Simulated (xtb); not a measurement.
Run report: Si2H3Cl3, geometry relaxation (part 1 of 3)

- system: Si2H3Cl3
- method: GFN2-xTB (xtb 6.7.1)

The geometry: force field.

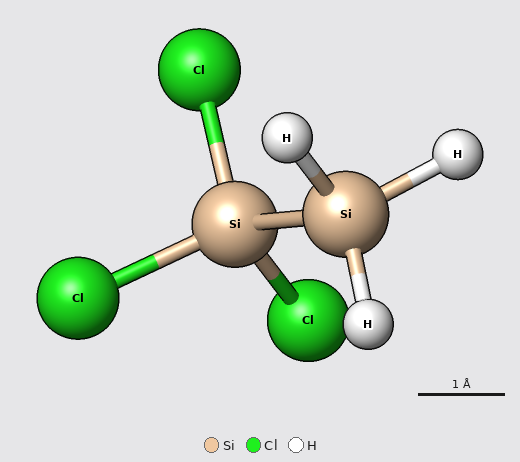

Fig. 1: The starting structure (ball-and-stick view, seen at a tilt). Bond lengths as drawn: Cl–Si 2.01 to 2.04 Å, H–Si 1.45 to 1.53 Å and Si–Si 2.25 Å.

### Input file (coord)
```
$coord
     -1.860813314919     -0.437282625238      1.267061366562  si
      1.619684261417      0.271364671496     -1.067884233026  si
      4.725638119852     -1.206590130574      0.562571467301  cl
      1.601731863233     -1.286525545645     -4.594869072028  cl
      2.428298070144      3.999794315383     -1.682234196142  cl
     -1.769539543100      0.853589290493      3.794192113024  h
     -2.427164234469     -3.087056597189      1.641038166625  h
     -4.143602473467      0.784614286945     -0.025511302682  h
$end
```

Launch command:
```bash
xtb coord --gfn2 --ohess --json | tee xtb.out
```

### Log
```
* xtb version 6.7.1
   ID    Z sym.   atoms
    1   14 si     1, 2
    2   17 cl     3-5
    3    1 h      6-8

           -------------------------------------------------
          |                Calculation Setup                |
           -------------------------------------------------

          program call               : xtb coord --gfn2 --ohess --json
          coordinate file            : coord
          omp threads                :                     1

           -------------------------------------------------
          |                 G F N 2 - x T B                 |
           -------------------------------------------------

      * Hamiltonian:
        H0-scaling (s, p, d)           1.850000    2.230000    2.230000
        zeta-weighting                 0.500000
      * Dispersion:
        s8                             2.700000
        a1                             0.520000
        a2                             5.000000
        s9                             5.000000
      * Repulsion:
        kExp                           1.500000    1.000000
        rExp                           1.000000
      * Coulomb:
        alpha                          2.000000
        third order                    shell-resolved
        anisotropic                    true
        a3                             3.000000
        a5                             4.000000
        cn-shift                       1.200000
        cn-exp                         4.000000
        max-rad                        5.000000

          ...................................................
          :                      SETUP                      :
          :.................................................:
          :  # basis functions                  53          :
          :  # atomic orbitals                  48          :
          :  # shells                           18          :
          :  # electrons                        32          :
          :  max. iterations                   250          :
          :  Hamiltonian                  GFN2-xTB          :
          :  restarted?                      false          :
          :  GBSA solvation                  false          :
          :  PC potential                    false          :
          :  electronic temp.          300.0000000     K    :
          :  accuracy                    1.0000000          :
          :  -> integral cutoff          0.2500000E+02      :
          :  -> integral neglect         0.1000000E-07      :
          :  -> SCF convergence          0.1000000E-05 Eh   :
          :  -> wf. convergence          0.1000000E-03 e    :
          :  Broyden damping             0.4000000          :
          :  net charge                          0          :
          :  unpaired electrons                  0          :
          ...................................................

 iter      E             dE          RMSdq      gap      omega  full diag
   1    -18.6530140 -0.186530E+02  0.708E+00    5.04       0.0  T
   2    -18.7767199 -0.123706E+00  0.427E+00    4.31       1.0  T
   3    -18.7945456 -0.178257E-01  0.211E+00    4.43       1.0  T
   4    -18.7943104  0.235195E-03  0.200E+00    4.46       1.0  T
   5    -18.8051382 -0.108278E-01  0.109E+00    4.48       1.0  T
   6    -18.8083080 -0.316983E-02  0.283E-01    4.50       1.0  T
   7    -18.8083914 -0.834076E-04  0.160E-01    4.47       1.0  T
   8    -18.8085017 -0.110240E-03  0.793E-02    4.48       1.0  T
   9    -18.8085042 -0.254628E-05  0.469E-02    4.48       1.0  T
  10    -18.8085105 -0.634792E-05  0.176E-02    4.48       2.0  T
  11    -18.8085114 -0.804891E-06  0.106E-02    4.48       3.3  T
  12    -18.8085117 -0.304853E-06  0.653E-03    4.48       5.4  T
  13    -18.8085118 -0.158206E-06  0.310E-03    4.48      11.4  T
  14    -18.8085119 -0.394088E-07  0.122E-03    4.48      29.0  T
  15    -18.8085119 -0.274312E-08  0.761E-04    4.48      46.4  T
  16    -18.8085119 -0.115794E-08  0.251E-04    4.48     140.9  T

   *** convergence criteria satisfied after 16 iterations ***

         #    Occupation            Energy/Eh            Energy/eV
      -------------------------------------------------------------
         1        2.0000           -1.0855684             -29.5398
       ...           ...                  ...                  ...
        10        2.0000           -0.4555977             -12.3974
        11        2.0000           -0.4546532             -12.3717
        12        2.0000           -0.4484708             -12.2035
        13        2.0000           -0.4426361             -12.0447
        14        2.0000           -0.4417249             -12.0199
        15        2.0000           -0.4398045             -11.9677
        16        2.0000           -0.4100666             -11.1585 (HOMO)
        17                         -0.2455476              -6.6817 (LUMO)
        18                         -0.2401356              -6.5344
        19                         -0.2112918              -5.7495
        20                         -0.1895675              -5.1584
        21                         -0.1814410              -4.9373
       ...                                ...                  ...
        48                          0.9136768              24.8624
      -------------------------------------------------------------
                  HL-Gap            0.1645190 Eh            4.4768 eV
             Fermi-level           -0.3278071 Eh           -8.9201 eV

 SCC (total)                   0 d,  0 h,  0 min,  0.012 sec
 SCC setup                      ...        0 min,  0.000 sec (  0.779%)
 Dispersion                     ...        0 min,  0.000 sec (  0.288%)
 classical contributions        ...        0 min,  0.000 sec (  0.157%)
 integral evaluation            ...        0 min,  0.002 sec ( 15.365%)
 iterations                     ...        0 min,  0.007 sec ( 55.799%)
 molecular gradient             ...        0 min,  0.003 sec ( 26.648%)
 printout                       ...        0 min,  0.000 sec (  0.880%)

         :::::::::::::::::::::::::::::::::::::::::::::::::::::
         ::                     SUMMARY                     ::
         :::::::::::::::::::::::::::::::::::::::::::::::::::::
         :: total energy             -18.756394941419 Eh    ::
         :: gradient norm              0.051415914111 Eh/a0 ::
         :: HOMO-LUMO gap              4.476789341622 eV    ::
         ::.................................................::
         :: SCC energy               -18.808497366947 Eh    ::
         :: -> isotropic ES            0.039930942823 Eh    ::
         :: -> anisotropic ES         -0.001863499029 Eh    ::
         :: -> anisotropic XC          0.000607633324 Eh    ::
         :: -> dispersion             -0.008540349094 Eh    ::
         :: repulsion energy           0.052102425528 Eh    ::
         :: add. restraining           0.000000000000 Eh    ::
         :: total charge               0.000000000000 e     ::
         :::::::::::::::::::::::::::::::::::::::::::::::::::::

      -----------------------------------------------------------
     |                   =====================                   |
     |                        A N C O P T                        |
     |                   =====================                   |
     |               Approximate Normal Coordinate               |
     |                Rational Function Optimizer                |
      -----------------------------------------------------------
      -----------------------------------------------------------
     |                   =====================                   |
     |                        A N C O P T                        |
     |                   =====================                   |
     |               Approximate Normal Coordinate               |
     |                Rational Function Optimizer                |
      -----------------------------------------------------------

          ...................................................
          :                      SETUP                      :
          :.................................................:
          :   optimization level            normal          :
          :   max. optcycles                   200          :
          :   ANC micro-cycles                  20          :
          :   degrees of freedom                18          :
          :.................................................:
          :   RF solver                   davidson          :
          :   write xtbopt.log                true          :
          :   linear?                        false          :
          :   energy convergence         0.5000000E-05 Eh   :
          :   grad. convergence          0.1000000E-02 Eh/α :
          :   maxmium RF displ.          1.0000000          :
          :   Hlow (freq-cutoff)         0.1000000E-01      :
          :   Hmax (freq-cutoff)         5.0000000          :
          :   S6 in model hess.         20.0000000          :
          ...................................................

generating ANC from exact Hessian ...
Using Lindh-Hessian (1995)
 Shifting diagonal of input Hessian by    1.0244979196644880E-002
 Lowest  eigenvalues of input Hessian
    0.000000    0.000000    0.000000    0.010000    0.000000    0.000000
    0.000000    0.011184    0.011251    0.011739    0.012022    0.012618
    0.014041    0.014707    0.022956    0.026391    0.029585    0.091018
 Highest eigenvalues
    0.273583    0.350836    0.366527    0.398750    0.458542    0.589703

........................................................................
.............................. CYCLE    1 ..............................
........................................................................

 iter      E             dE          RMSdq      gap      omega  full diag
   1    -18.8085119 -0.188085E+02  0.687E-05    4.48       0.0  T
   2    -18.8085119 -0.474287E-11  0.555E-05    4.48     636.9  T
   3    -18.8085119 -0.521894E-11  0.400E-05    4.48     884.9  T
     SCC iter.                  ...        0 min,  0.003 sec
     gradient                   ...        0 min,  0.006 sec
 * total energy  :   -18.7563949 Eh     change       -0.9238832E-10 Eh
   gradient norm :     0.0514150 Eh/α   predicted     0.0000000E+00 (-100.00%)
   displ. norm   :     0.3283746 α      lambda       -0.1074267E-01
   maximum displ.:     0.1788912 α      in ANC's #12, #5, #7, ...

........................................................................
.............................. CYCLE    2 ..............................
........................................................................

 iter      E             dE          RMSdq      gap      omega  full diag
   1    -18.8053538 -0.188054E+02  0.121E+00    4.57       0.0  T
   2    -18.8055273 -0.173432E-03  0.882E-01    4.59       1.0  T
   3    -18.8040391  0.148812E-02  0.452E-01    4.60       1.0  T
   4    -18.8057250 -0.168584E-02  0.149E-01    4.60       1.0  T
   5    -18.8057578 -0.328232E-04  0.896E-02    4.60       1.0  T
   6    -18.8057658 -0.797445E-05  0.350E-02    4.60       1.0  T
   7    -18.8057686 -0.280457E-05  0.200E-02    4.60       1.8  T
   8    -18.8057694 -0.832665E-06  0.138E-02    4.60       2.6  T
   9    -18.8057699 -0.448804E-06  0.998E-03    4.60       3.5  T
  10    -18.8057702 -0.391639E-06  0.452E-03    4.60       7.8  T
  11    -18.8057704 -0.138767E-06  0.190E-03    4.60      18.6  T
  12    -18.8057704 -0.682258E-08  0.663E-04    4.60      53.3  T
  13    -18.8057704 -0.297636E-09  0.469E-04    4.60      75.4  T
     SCC iter.                  ...        0 min,  0.009 sec
     gradient                   ...        0 min,  0.006 sec
 * total energy  :   -18.7589526 Eh     change       -0.2557658E-02 Eh
   gradient norm :     0.0197344 Eh/α   predicted    -0.5950525E-02 ( 132.66%)
   displ. norm   :     0.2095548 α      lambda       -0.2570803E-02
   maximum displ.:     0.1397154 α      in ANC's #6, #12, #5, ...

........................................................................
.............................. CYCLE    3 ..............................
........................................................................

 iter      E             dE          RMSdq      gap      omega  full diag
   1    -18.8117107 -0.188117E+02  0.454E-01    4.64       0.0  T
   2    -18.8117591 -0.483975E-04  0.314E-01    4.62       1.0  T
   3    -18.8117001  0.589555E-04  0.142E-01    4.61       1.0  T
   4    -18.8117888 -0.886945E-04  0.804E-02    4.61       1.0  T
   5    -18.8117994 -0.105632E-04  0.578E-02    4.61       1.0  T
   6    -18.8118040 -0.456521E-05  0.259E-02    4.62       1.4  T
   7    -18.8118048 -0.790948E-06  0.809E-03    4.62       4.4  T
   8    -18.8118048 -0.673268E-07  0.353E-03    4.62      10.0  T
   9    -18.8118048 -0.123537E-07  0.254E-03    4.62      13.9  T
  10    -18.8118048 -0.157452E-07  0.117E-03    4.62      30.3  T
  11    -18.8118049 -0.540166E-08  0.663E-04    4.62      53.3  T
  12    -18.8118049 -0.182641E-08  0.413E-04    4.62      85.5  T
     SCC iter.                  ...        0 min,  0.005 sec
     gradient                   ...        0 min,  0.003 sec
 * total energy  :   -18.7601858 Eh     change       -0.1233227E-02 Eh
   gradient norm :     0.0085126 Eh/α   predicted    -0.1341847E-02 (   8.81%)
   displ. norm   :     0.1489777 α      lambda       -0.7536949E-03
   maximum displ.:     0.0871431 α      in ANC's #6, #5, #12, ...

........................................................................
.............................. CYCLE    4 ..............................
........................................................................
```

Cost: the xtb run behind this (8 atoms in its input) took 0.84 s (wall time) on one thread of Intel Xeon Platinum 8488C (Sapphire Rapids). The host was shared with other jobs, which can slow a run.
